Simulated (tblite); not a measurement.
Run report: CH7AlBN, energy and gradient calculation

- system: CH7AlBN, SMILES B[NH][AlH][CH3]
- method: IPEA1-xTB, R-SCC (tblite 0.8.0)

The geometry comes from this level: GFN2-xTB.

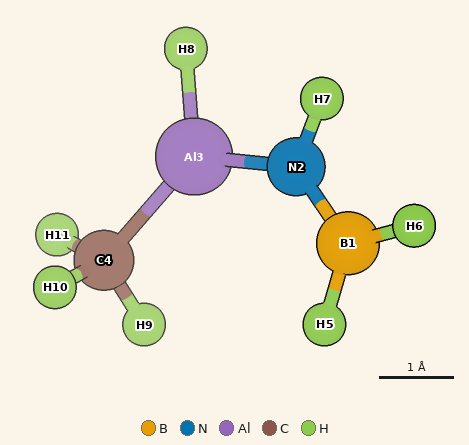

The structure (ball-and-stick view, seen at a tilt; atoms are numbered from 1 in the order of the input). Sticks mark near contacts.

Summary

```json
{"quantity": "outcome", "value": "converged"}
{"quantity": "total energy", "value": "−13.109575 hartree"}
{"quantity": "largest force", "value": "1.430 eV/Å"}
{"quantity": "dipole moment", "value": "2.65 D"}
{"quantity": "hardware", "value": "1 thread of Intel Xeon (Granite Rapids), 96 GiB of memory available, shared host"}
{"quantity": "wall time", "value": "0.52 s"}
{"quantity": "peak memory", "value": "0.11 GiB"}
```

Input (xtb_job.py)
```python
"""IPEA1-xTB energy and gradient with ASE"""
import json
import numpy as np
from ase.io import read
from tblite.ase import TBLite
from ase.units import kJ, mol as mol_
from ase.units import Debye

mol = read("geom.xyz")
start = mol.get_positions()

mol.calc = TBLite(method="IPEA1-xTB", multiplicity=1)
print(f"Potential energy: {mol.get_potential_energy() / (kJ / mol_):.6f} kJ/mol")
print(f"Dipole: {np.linalg.norm(mol.get_dipole_moment()) / Debye:.4f} D")
print("Charges:", np.round(mol.get_charges(), 4))
print("Forces (eV/angstrom):")
for a, F in zip(mol, mol.get_forces()):
    print(f"{a.symbol:<2} {F[0]:11.6f} {F[1]:11.6f} {F[2]:11.6f}")
json.dump(dict(energy=mol.get_potential_energy(), forces=mol.get_forces().tolist(), dipole=mol.get_dipole_moment().tolist(), charges=mol.get_charges().tolist(),
               symbols=mol.get_chemical_symbols(), start=start.tolist(), final=mol.positions.tolist()), open("results.json", "w"))
```

File geom.xyz
```
11

B      0.410870    -0.115830     2.164530
N      0.315360    -0.915970     1.013410
Al    -0.115700    -0.665210    -0.734980
C     -0.400010     1.034110    -1.721220
H      0.183730     1.031800     2.074430
H      0.709660    -0.593280     3.197260
H      0.522660    -1.901100     1.183920
H     -0.251030    -2.046900    -1.412810
H     -1.095190     1.698030    -1.193900
H      0.528540     1.604090    -1.846150
H     -0.808890     0.870260    -2.724470
```

Launch command:
```bash
python xtb_job.py
```

What the program printed
```
------------------------------------------------------------
  cycle        total energy    energy error   density error
------------------------------------------------------------
      1     -12.83242391561  -1.3028195E+01   5.4786259E-01
      2     -13.00947593359  -1.7705202E-01   3.0863294E-01
      3     -13.03338322038  -2.3907287E-02   2.0662534E-01
      4     -13.10896016560  -7.5576945E-02   1.5783691E-02
      5     -13.10934280219  -3.8263659E-04   7.4126957E-03
      6     -13.10956379372  -2.2099153E-04   2.4710279E-03
      7     -13.10957119039  -7.3966646E-06   1.2057865E-03
      8     -13.10957456666  -3.3762725E-06   6.6716923E-04
      9     -13.10957556773  -1.0010676E-06   8.4929133E-05
     10     -13.10957557780  -1.0071322E-08   2.5275919E-05
     11     -13.10957558076  -2.9592560E-09   3.5718456E-06
------------------------------------------------------------

 total:                                   0.008 sec
Potential energy: -34419.185952 kJ/mol
Dipole: 2.6511 D
Charges: [-0.06   -0.2893  0.3248 -0.114  -0.0321 -0.0339  0.1778 -0.1039  0.0449
  0.0454  0.0403]
Forces (eV/angstrom):
B    -0.023603   -0.102459   -0.189068
N     0.057354    0.209141    0.209945
Al   -0.331755   -0.250146   -1.368002
C     0.194130   -0.524006    0.725842
H    -0.099569    0.615890    0.012389
H     0.135783   -0.224110    0.457095
H     0.095856   -0.379311    0.165755
H     0.064969    0.275528    0.227531
H    -0.168665    0.212658    0.031873
H     0.160758    0.141416   -0.071756
H    -0.085258    0.025400   -0.201605
```

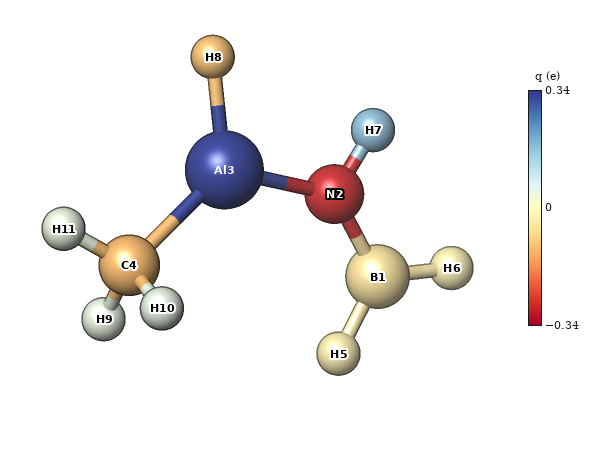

Mulliken charges, as the colour of each atom (ball-and-stick view, seen at a tilt; atoms are numbered from 1 in the order of the input). By element: B −0.06, N −0.29, Al +0.32, C −0.11 and H −0.10 to +0.18 e.
